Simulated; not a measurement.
**BrCl₃GaH: density, localisation and related maps**

The calculation's input:

```
crystal:
  periodic: [false, false, false]
  atoms:
    - {symbol: Ga, position_ang: [-0.459369, -0.453991, -0.003723]}
    - {symbol: Cl, position_ang: [-0.296074, 1.696090, -0.791732]}
    - {symbol: Cl, position_ang: [-0.462451, -1.884570, -1.570015]}
    - {symbol: Cl, position_ang: [-1.758635, -0.599915, 1.666736]}
    - {symbol: H, position_ang: [1.092750, 1.226329, -0.049278]}
    - {symbol: Br, position_ang: [1.883779, 0.016058, 0.747912]}
basis:
  gaussian: {orbitals: def2-TZVPP}
hamiltonian: {xc: pbe0, dispersion: d4}
output: {orbitals: {seedname: orbitals}}
```

Command:

```sh
dft run in.yaml --threads 8 --pin off --events-out ev --progress --plain --max-ram 19148MiB
```

A transition-state structure; geometry: PBE0-D4/def2-TZVP.

Theory: RKS PBE0-D4/def2-TZVPP.

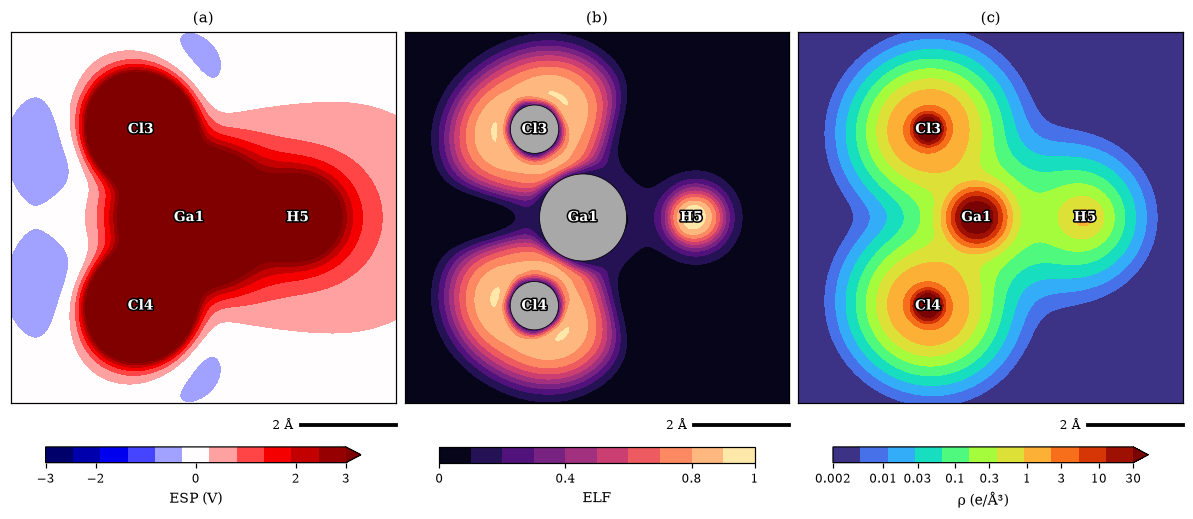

Figure 1. (a) electrostatic potential; (b) electron localisation function; (c) total electron density on the plane of atoms Cl3, Ga1 and Cl4. Grey discs cover the atomic cores in the ELF map.

Interpret the plot.

Answer. The section cuts through Ga, Cl and H sites.
Ga–Cl (2.12 Å): ρ at the midpoint is about 0.76 e/Å³; the ELF peaks at about 0.85 in the valence shell of Cl, 0.8 Å from its nucleus, and is about 0.60 at the midpoint.
The ELF also peaks beside Cl4 and Cl3, away from the bonds: lone-pair regions.
In this plane, outside the dense part of the molecule, the potential is most negative (−0.4 V) near Cl3 and Cl4.

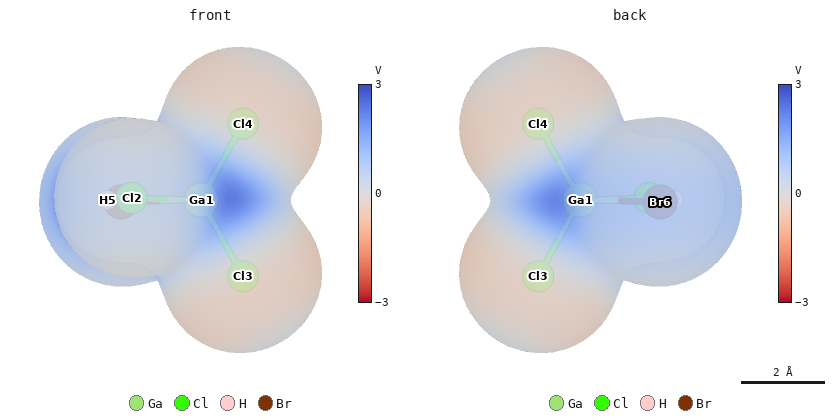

Figure 2. The molecular electrostatic potential painted on the density surface at 0.002 e/bohr³, seen from the front and from behind; the colour scale runs from red (negative) to blue (positive).

Which sites attract a positive test charge, and which a negative one?

Answer. A positive charge is drawn to the negative regions and a negative charge to the positive ones. The most negative region (about −0.4 V) lies over Cl3 and Cl4, the most positive (about +2.1 V) over Ga1.

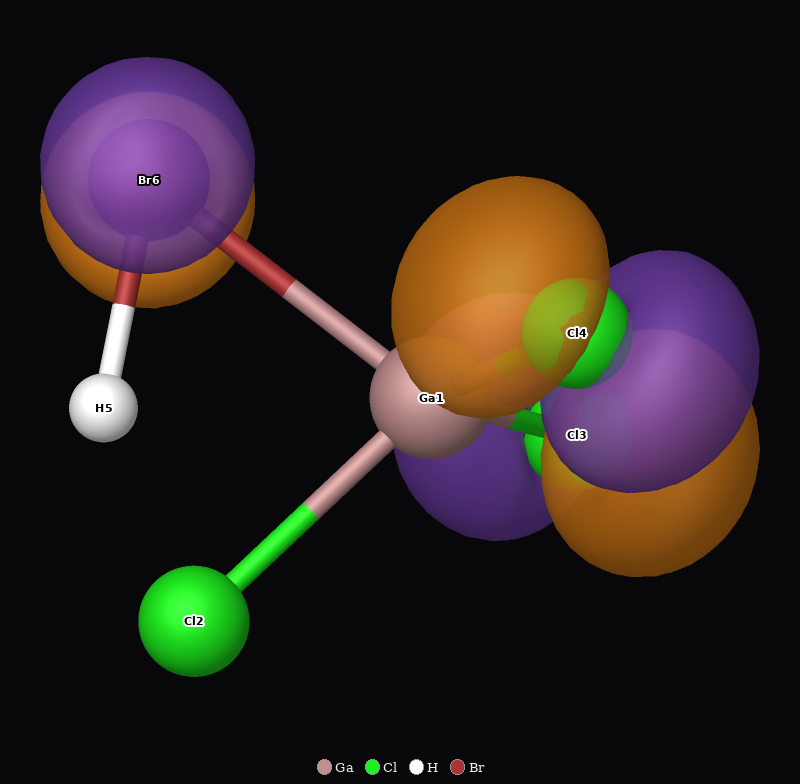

Figure 3. One frontier orbital at ±0.15 Å⁻³ᐟ² (orange and purple are the two phases), seen from one side.

Which orbital is it: HOMO or LUMO?

Answer. The HOMO, at −9.26 eV. It lies mainly on Cl3 (about 40 %), Cl4 (about 40 %) and Br6 (about 20 %); largely a combination of lone pairs on Cl3, Cl4 and Br6.

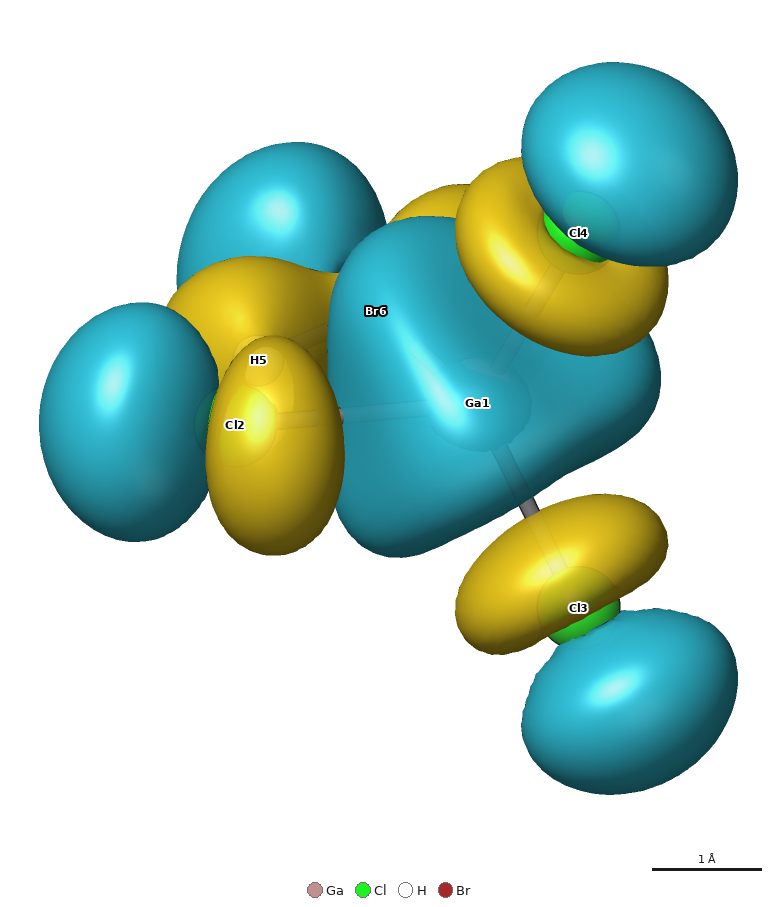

Figure 4. The LUMO at ±0.06 Å⁻³ᐟ² (yellow and cyan are the two phases), seen at a tilt.

Where does this orbital lie, and at what energy?

Answer. It lies mainly on Ga1 (about 35 %), Br6 (about 20 %), Cl2 (about 15 %), Cl3 (about 15 %) and Cl4 (about 15 %). Its energy is −1.98 eV.

Run time: a run of the PBE0-D4/def2-TZVPP calculation behind this (6 atoms in its input) needed 2.2 s (wall time) on 8 threads of Intel Xeon 6975P-C. The host was shared, so the time is rough. The program was a development build.
